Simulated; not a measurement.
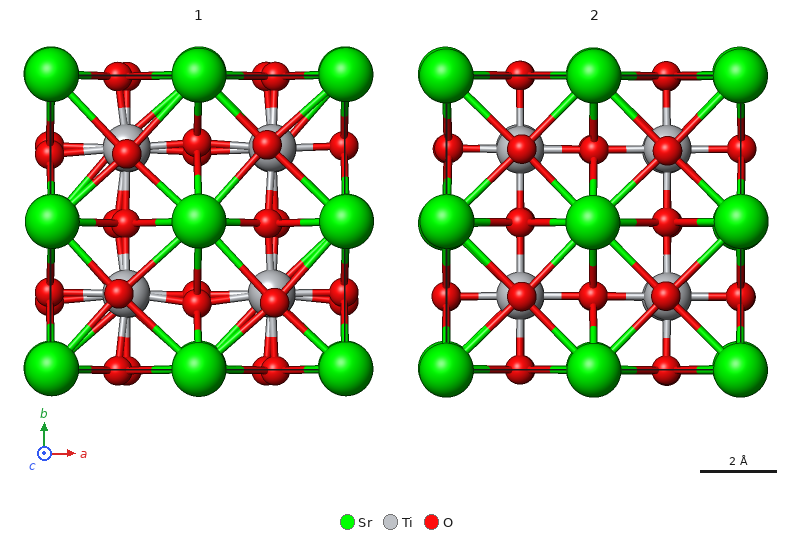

Two geometries of a defect cell of composition Sr₇Ti₈O₂₄ (cell charge −2), drawn at one scale. One is the start of a relaxation, the other its converged end. A ball-and-stick model of the cell of the calculation, seen along the c axis.

Method: DFT, PBEsol, PAW, plane waves. Set-up: plane-wave cutoff 420 eV; k-point mesh 1 × 1 × 1; mesh shifted by (0.25, 0.25, 0.25); no spin polarisation; atoms relaxed in a fixed cell; force threshold 0.03 eV/Å; at most 80 steps.

Which geometry has the lower energy?

Answer. Structure 1 is the relaxed one. An O atom moves most: 0.24 Å roughly along [−2 1 0]. By element the largest moves are O 0.24 Å, Sr 0.12 Å, Ti 0.11 Å. The cell stays as it was. Some distances before and after: O–Sr 2.836 → 2.579 Å, O–Sr 2.703 → 2.920 Å, O–Sr 2.796 → 2.589 Å, O–Sr 2.782 → 2.576 Å. Bond angles that change, for instance: Ti–O–Ti 178.8° → 163.5°, Ti–O–Ti 179.7° → 165.4°, Ti–O–Ti 176.2° → 163.4°. After 8 geometry steps the energy has fallen by 1.123 eV per cell of the calculation. Largest force component: 1.7 eV/Å at the start, 0.019 eV/Å at the end.

Limits of the set-up: the periodic images lie only 7.8 Å apart, so the values are limited by the cell's size; the cell is charged, on a uniform background, and energies carry no finite-size correction.

The PBEsol relaxation behind this (39 atoms in its input) took 4.3 s (wall time) on one NVIDIA GB200 GPU, with 8 threads of Arm Neoverse V2. The command was `dft run in.yaml --threads 8 --pin off --max-ram 118750MiB --runs-dir r --events-out ev --progress --plain --backend cuda --devices 0, --max-vram 170GiB`. The host was shared, and the program was a development build.
